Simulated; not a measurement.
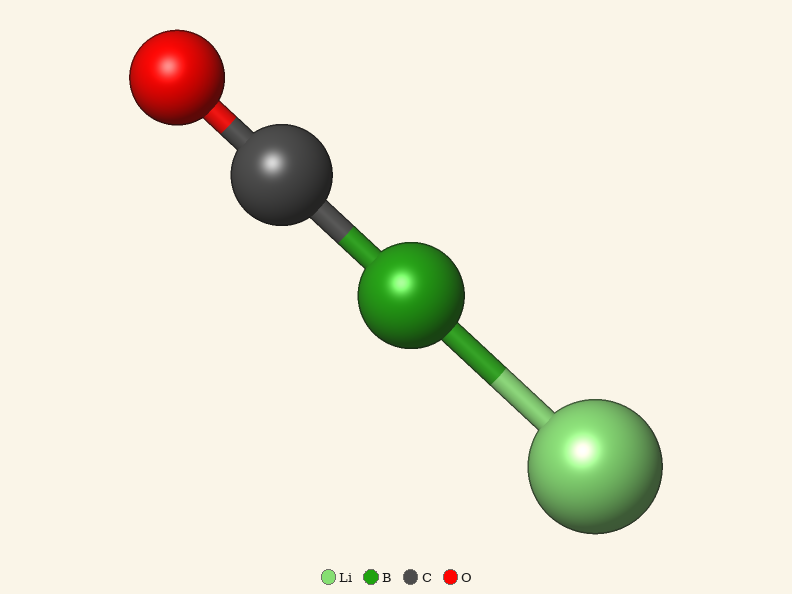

Computed geometry: PBE0-D4/def2-TZVP optimisation. No frequency run is at hand to confirm it as a minimum. Level of theory: RKS PBE0-D4/def2-TZVPP.

Question: Estimate the HOMO–LUMO gap.

Answer: 1.70 eV.

Question: Give the HOMO energy (Kohn–Sham orbital) at this level.

Answer: −4.39 eV.

Timing: the PBE0-D4/def2-TZVPP run behind this (4 atoms in its input) took 20 s (wall time) on 2 threads of Arm Neoverse V1. The host was shared, so the time is rough. The program was a development build.
